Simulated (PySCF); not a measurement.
# C₅H₇OP: a tour of settings, part 2 of 2

PySCF 2.14.0. Atoms count from 0. The steps go on from the part before.

## Step 5: Indirect couplings: PBE0/ANO-RCC-VDZP

What the job is given:

```
{"job": {"kind": "j", "xc": "PBE0", "basis": "ANO-RCC-VDZP", "scf": {"level_shift": 0.2}, "grid": 3}, "charge": 0, "multiplicity": 1}
O      0.421583     1.118251    -1.780907
P      0.803749     0.532093    -0.491700
C     -0.476902    -0.378513     0.403866
C     -1.874230     0.144467     0.234470
C     -1.465700    -1.106963    -0.459860
C      2.098654     1.154493     0.587798
C      2.466442     0.024366    -0.038040
H     -0.163914    -0.798235     1.348043
H     -1.997831     1.031710    -0.369709
H     -2.543954     0.082346     1.079338
H     -1.315945    -1.057278    -1.528687
H     -1.847742    -2.053015    -0.107025
H      2.546713     1.883787     1.233665
H      3.348398    -0.577982    -0.133418
```

With the program's defaults for keys left out, this is: PBE0/ANO-RCC-VDZP indirect spin-spin coupling, non-relativistic, gas phase.

The log of the run:

```text
final grid: 172512 points
cycle   1  E = -610.5189793110  dE =  1.461e+00  |g| = 8.700e-01  |ddm| = 5.343e+00
cycle   2  E = -610.3633732113  dE =  1.556e-01  |g| = 1.304e+00  |ddm| = 1.718e+00
cycle   3  E = -610.6767733539  dE = -3.134e-01  |g| = 2.911e-01  |ddm| = 6.580e-01
cycle   4  E = -610.6954961145  dE = -1.872e-02  |g| = 5.173e-02  |ddm| = 2.631e-01
cycle   5  E = -610.6963119894  dE = -8.159e-04  |g| = 9.823e-03  |ddm| = 8.819e-02
cycle   6  E = -610.6963469899  dE = -3.500e-05  |g| = 5.112e-03  |ddm| = 2.297e-02
cycle   7  E = -610.6963538827  dE = -6.893e-06  |g| = 1.580e-03  |ddm| = 7.332e-03
cycle   8  E = -610.6963547723  dE = -8.896e-07  |g| = 3.523e-04  |ddm| = 2.843e-03
cycle   9  E = -610.6963548775  dE = -1.052e-07  |g| = 1.570e-04  |ddm| = 1.233e-03
cycle  10  E = -610.6963549001  dE = -2.264e-08  |g| = 6.827e-05  |ddm| = 5.592e-04
cycle  11  E = -610.6963549053  dE = -5.183e-09  |g| = 2.616e-05  |ddm| = 2.656e-04
cycle  12  E = -610.6963549063  dE = -1.025e-09  |g| = 1.309e-05  |ddm| = 1.203e-04
cycle  13  E = -610.6963549065  dE = -2.219e-10  |g| = 6.157e-06  |ddm| = 5.348e-05
level shift removed, Fock matrix diagonalised once more
converged SCF energy = -610.6963549065

Indirect spin-spin couplings (Hz)
  i      j    bonds     total        FC       PSO       DSO        SD
  0 O    1 P    1    212.028   173.857    37.854    -0.110     0.426
  0 O    2 C    2     -1.428    -2.215     0.746     0.041         -
  0 O    3 C    3     -0.459    -0.394    -0.065     0.000         -
  0 O    4 C    3     -0.465    -0.401    -0.064     0.000         -
  0 O    5 C    2     -4.555    -4.715     0.090     0.070         -
  0 O    6 C    2     -4.557    -4.725     0.098     0.070         -
  0 O    7 H    3     -1.292    -1.675     0.026     0.357         -
  0 O    8 H    4     -0.182    -0.055     0.055    -0.181         -
  0 O   10 H    4     -0.181    -0.054     0.056    -0.183         -
  0 O   12 H    3     -0.786    -0.949    -0.079     0.242         -
  0 O   13 H    3     -0.777    -0.942    -0.077     0.241         -
  1 P    2 C    1    185.584   187.542    -4.698     0.356     2.384
  1 P    3 C    2    -11.650   -11.394    -0.287     0.039    -0.008
  1 P    4 C    2    -11.636   -11.382    -0.285     0.040    -0.009
  1 P    5 C    1     51.058    56.155    -3.376     0.245    -1.965
  1 P    6 C    1     51.557    56.654    -3.386     0.245    -1.957
  1 P    7 H    2      3.167     3.369    -0.332    -0.005     0.134
  1 P    8 H    3     30.354    30.393    -0.279     0.311    -0.071
  1 P    9 H    3     17.068    17.107     0.414    -0.449    -0.004
  1 P   10 H    3     30.371    30.409    -0.281     0.313    -0.070
  1 P   11 H    3     17.004    17.046     0.413    -0.449    -0.006
  1 P   12 H    2      5.555     4.761     0.098    -0.666     1.362
  1 P   13 H    2      5.560     4.770     0.096    -0.665     1.360
  2 C    3 C    1     46.597    47.090    -0.732     0.239         -
  2 C    4 C    1     46.708    47.202    -0.733     0.239         -
  2 C    5 C    2      4.626     4.940    -0.302    -0.012         -
  2 C    6 C    2      4.576     4.890    -0.302    -0.012         -
  2 C    7 H    1    152.686   150.918     0.587     1.181         -
  2 C    8 H    2     -3.089    -3.277     0.340    -0.152         -
  2 C    9 H    2     -2.536    -2.682     0.354    -0.208         -
  2 C   10 H    2     -3.067    -3.256     0.340    -0.152         -
  2 C   11 H    2     -2.520    -2.665     0.354    -0.210         -
  2 C   12 H    3     -1.812    -1.637     0.046    -0.221         -
  2 C   13 H    3     -1.804    -1.628     0.047    -0.222         -
  3 C    4 C    1     56.773    57.816    -1.239     0.197         -
  3 C    5 C    3      0.340     0.406    -0.017    -0.050         -
  3 C    6 C    3      1.959     2.036     0.008    -0.085         -
  3 C    7 H    2     -1.106    -1.208     0.377    -0.275         -
  3 C    8 H    1    135.143   133.615     0.614     0.915         -
  3 C    9 H    1    128.601   126.956     0.796     0.848         -
  3 C   10 H    2     -3.305    -3.312     0.279    -0.271         -
  3 C   11 H    2     -2.116    -2.068     0.297    -0.345         -
  3 C   12 H    4      0.308     0.388     0.114    -0.194         -
  3 C   13 H    4      0.473     0.607     0.184    -0.318         -
  4 C    5 C    3      1.963     2.040     0.008    -0.085         -
  4 C    6 C    3      0.345     0.411    -0.017    -0.050         -
  4 C    7 H    2     -1.084    -1.185     0.378    -0.277         -
  4 C    8 H    2     -3.298    -3.305     0.279    -0.271         -
  4 C    9 H    2     -2.109    -2.062     0.297    -0.344         -
  4 C   10 H    1    135.072   133.543     0.613     0.916         -
  4 C   11 H    1    128.497   126.852     0.796     0.849         -
  4 C   12 H    4      0.476     0.610     0.184    -0.318         -
  4 C   13 H    4      0.306     0.386     0.114    -0.194         -
  5 C    6 C    1    155.831   165.925   -10.284     0.190         -
  5 C    7 H    3     -0.120    -0.232     0.020     0.092         -
  5 C    8 H    4      0.425     0.552     0.041    -0.168         -
  5 C    9 H    4     -0.291    -0.187     0.088    -0.192         -
  5 C   10 H    4     -0.800    -0.495     0.057    -0.361         -
  5 C   11 H    4      0.660     0.792     0.173    -0.305         -
  5 C   12 H    1    189.719   190.219    -1.288     0.788         -
  5 C   13 H    2     -6.253    -4.490    -1.105    -0.658         -
  6 C    7 H    3     -0.113    -0.225     0.020     0.092         -
  6 C    8 H    4     -0.804    -0.500     0.057    -0.361         -
  6 C    9 H    4      0.654     0.785     0.173    -0.304         -
  6 C   10 H    4      0.415     0.543     0.041    -0.169         -
  6 C   11 H    4     -0.292    -0.187     0.087    -0.192         -
  6 C   12 H    2     -6.260    -4.496    -1.106    -0.657         -
  6 C   13 H    1    189.817   190.317    -1.288     0.788         -
  7 H    8 H    3      4.585     5.148     1.979    -2.542         -
  7 H    9 H    3      8.863     8.705     0.393    -0.235         -
  7 H   10 H    3      4.624     5.188     1.981    -2.545         -
  7 H   11 H    3      8.850     8.695     0.398    -0.244         -
  8 H    9 H    2    -12.357   -11.932     2.426    -2.852         -
  8 H   10 H    3     10.108     9.869     0.217     0.021         -
  8 H   11 H    3      5.373     6.020     2.062    -2.709         -
  8 H   12 H    5     -0.372    -0.106     0.375    -0.640         -
  8 H   13 H    5     -0.762    -0.206     0.732    -1.288         -
  9 H   10 H    3      5.413     6.060     2.062    -2.709         -
  9 H   11 H    3      9.302     9.276     0.492    -0.467         -
  9 H   12 H    5     -0.202     0.008     0.465    -0.676         -
  9 H   13 H    5     -0.388    -0.025     0.736    -1.099         -
 10 H   11 H    2    -12.432   -12.009     2.425    -2.847         -
 10 H   12 H    5     -0.763    -0.207     0.733    -1.289         -
 10 H   13 H    5     -0.373    -0.107     0.375    -0.641         -
 11 H   12 H    5     -0.387    -0.024     0.736    -1.099         -
 11 H   13 H    5     -0.201     0.009     0.466    -0.676         -
 12 H   13 H    3      6.665     7.302     1.206    -1.843         -
```

It took 37 s on 1 thread of Arm Neoverse V1, shared host; peak memory 0.83 GiB.

The basis is not made for couplings: without tight functions at the nuclei these values are rough.

Couplings of 1 Hz or more, nine at most for each number of bonds, with means over like pairs (isotopes 13C, 1H, 17O, 31P):

```
   pair  bonds  J (Hz)  Fermi contact (Hz)  dihedral (°)
  O0–P1      1   212.0               173.9             –
 C5–H12      1   189.8               190.3             –
  P1–C2      1   185.6               187.5             –
  C5–C6      1   155.8               165.9             –
  C2–H7      1   152.7               150.9             –
  C3–H8      1   135.1               133.6             –
  C3–H9      1   128.5               126.9             –
  C3–C4      1    56.8                57.8             –
  P1–C5      1    51.3                56.4             –
  H8–H9      2   -12.4               -12.0             –
  P1–C3      2   -11.6               -11.4             –
 C5–H13      2    -6.3                -4.5             –
 P1–H12      2     5.6                 4.8             –
  C2–C5      2     4.6                 4.9             –
  O0–C5      2    -4.6                -4.7             –
 C3–H10      2    -3.3                -3.3             –
  P1–H7      2     3.2                 3.4             –
  C2–H8      2    -3.1                -3.3             –
  P1–H8      3    30.4                30.4            -2
  P1–H9      3    17.0                17.1          -145
 H8–H10      3    10.1                 9.9             0
 H9–H11      3     9.3                 9.3             0
  H7–H9      3     8.9                 8.7             0
H12–H13      3     6.7                 7.3             0
 H8–H11      3     5.4                 6.0          -145
  H7–H8      3     4.6                 5.2           143
  C3–C6      3     2.0                 2.0           171
```

The spin-dipole term was solved for some atoms only; pairs without it lack that part.

The response was solved for the nuclei of C, H, P alone, so couplings that need other nuclei can be missing.

Quadrupole couplings from the field gradients of the same density:

| atom | isotope | eQq/h (MHz) | η |
| --- | --- | --- | --- |
| O0 | 17O | -5.112 | 0.31 |

## Step 6: Shielding tensors: PBE0/aug-cc-pVDZ

Settings changed since step 5:

```diff
@@ -1,2 +1,2 @@
-{"job": {"kind": "j", "xc": "PBE0", "basis": "ANO-RCC-VDZP", "scf": {"level_shift": 0.2}, "grid": 3}, "charge": 0, "multiplicity": 1}
+{"job": {"kind": "nmr", "xc": "PBE0", "basis": "aug-cc-pVDZ", "pop": false}, "charge": 0, "multiplicity": 1}
 O      0.421583     1.118251    -1.780907
```

Level: GIAO PBE0/aug-cc-pVDZ NMR shielding, non-relativistic, gas phase.

The log of the run:

```text
coarse grid: 12480 points
cycle   1  E = -610.6392755163  dE =  1.476e+00  |g| = 8.652e-01  |ddm| = 1.044e+01
cycle   2  E = -609.9516165368  dE =  6.877e-01  |g| = 1.973e+00  |ddm| = 5.093e+00
cycle   3  E = -610.7880379766  dE = -8.364e-01  |g| = 2.016e-01  |ddm| = 3.834e+00
cycle   4  E = -610.7974350346  dE = -9.397e-03  |g| = 8.394e-02  |ddm| = 7.034e-01
cycle   5  E = -610.7992546583  dE = -1.820e-03  |g| = 1.074e-02  |ddm| = 2.438e-01
cycle   6  E = -610.7992830697  dE = -2.841e-05  |g| = 3.850e-03  |ddm| = 3.355e-02
cycle   7  E = -610.7992871023  dE = -4.033e-06  |g| = 8.937e-04  |ddm| = 9.914e-03
final grid: 116784 points
cycle   8  E = -610.8125348968  dE = -3.068e-05  |g| = 1.036e-02  |ddm| = 2.049e-01
cycle   9  E = -610.8124987161  dE =  3.618e-05  |g| = 1.649e-02  |ddm| = 6.074e-02
cycle  10  E = -610.8125601888  dE = -6.147e-05  |g| = 3.149e-03  |ddm| = 3.338e-02
cycle  11  E = -610.8125621988  dE = -2.010e-06  |g| = 1.761e-04  |ddm| = 5.634e-03
cycle  12  E = -610.8125622047  dE = -5.882e-09  |g| = 1.064e-04  |ddm| = 7.924e-04
cycle  13  E = -610.8125622077  dE = -3.043e-09  |g| = 2.446e-05  |ddm| = 3.216e-04
cycle  14  E = -610.8125622079  dE = -1.496e-10  |g| = 9.996e-06  |ddm| = 8.661e-05
converged SCF energy = -610.8125622079

GIAO shielding tensors (ppm)
atom      isotropic    diamagn.    paramagn.     s11        s22        s33       span
  0 O      285.501     390.547    -105.046    220.705    247.110    388.686    167.981
  1 P      487.571     966.518    -478.947    318.892    335.969    807.852    488.960
  2 C      182.096     183.554      -1.458    151.835    154.578    239.877     88.042
  3 C      193.964     206.615     -12.651    168.471    192.978    220.443     51.972
  4 C      193.963     206.441     -12.477    168.408    193.050    220.432     52.024
  5 C       31.827     231.029    -199.201    -81.201     -9.493    186.177    267.378
  6 C       31.899     231.036    -199.136    -81.131     -9.405    186.234    267.365
  7 H       31.463      29.343       2.121     24.908     28.108     41.374     16.466
  8 H       30.664      29.145       1.519     24.502     28.342     39.148     14.647
  9 H       31.023      33.041      -2.018     25.603     26.357     41.110     15.507
 10 H       30.664      29.131       1.533     24.496     28.351     39.144     14.648
 11 H       31.028      33.067      -2.039     25.607     26.364     41.114     15.507
 12 H       22.046      34.669     -12.623     18.158     22.850     25.130      6.972
 13 H       22.049      34.690     -12.641     18.160     22.855     25.132      6.972
```

Wall time 28 s (1 thread of Arm Neoverse V1, shared host); peak memory 1.1 GiB.

This run: δ C5 165.6, C2 15.3, C3 3.5, O0 51.7, H12 9.81, H8 1.20 ppm (means over like atoms).

## Step 7: Side by side: NMR shifts

Isotropic shieldings (ppm) of some atoms, chosen among heavy atoms and hydrogens apart, means over like atoms, with basis size and wall time:

```csv
run,C5,C2,C3,H12,H7,O0,P1,functions,time
PBE0/def2-SVPD in acetonitrile,29.6,181.9,192.1,22.11,31.23,302.0,480.1,203,24 s
BLYP/ANO-RCC-VDZP,15.0,167.4,180.0,21.71,31.42,263.0,454.1,137,80 s
X3LYP/pcSseg-1,4.6,167.2,178.2,22.36,31.67,254.7,406.7,161,26 s
PBE0/aug-cc-pVDZ,31.9,182.1,194.0,22.05,31.46,285.5,487.6,228,28 s
```

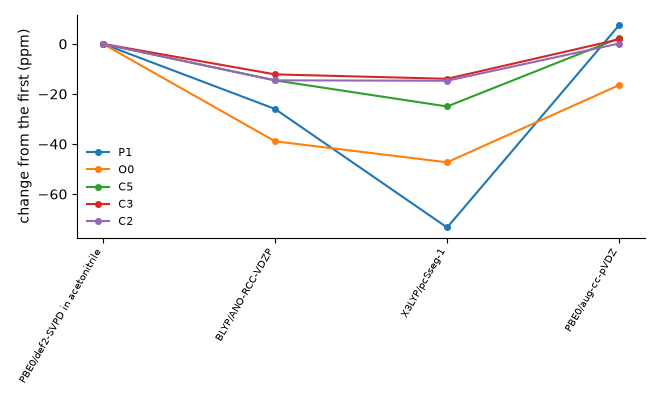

How five of the tabulated atoms move from run to run.

## Step 8: Summary of results

The summary covers parts 1 to 2.

| quantity | value |
| --- | --- |
| shieldings of C, H, O (PBE0/def2-SVPD, acetonitrile, a mean where the table joins atoms) | C5 29.6, C2 181.9, C3 192.1, H12 22.1, H9 30.8, H8 30.8, H7 31.2, O0 302.0 ppm and more |
| largest coupling of the table (PBE0/ANO-RCC-VDZP) | 1J(O,P) O0–P1, 212.0 Hz |
| range of the shielding of P1 | 406.7 to 487.6 ppm |

In words: Single values in the summary come from the first run of each kind that ended normally (PBE0/def2-SVPD; PBE0/ANO-RCC-VDZP), which need not be the best level. At PBE0/def2-SVPD: The widest tensor belongs to P1: span 478 ppm, with a paramagnetic part of -479 ppm. In the run at PBE0/ANO-RCC-VDZP, the largest coupling of the table is O0–P1, 212.0 Hz, of which the Fermi-contact term gives 173.9 Hz. Couplings across rotatable bonds belong to this one conformer; where others are populated, the observed values are averages. Across the 4 runs the shielding of P1 moves most, between 406.7 (X3LYP/pcSseg-1) and 487.6 ppm (PBE0/aug-cc-pVDZ). Couplings from bases without tight functions are rough.
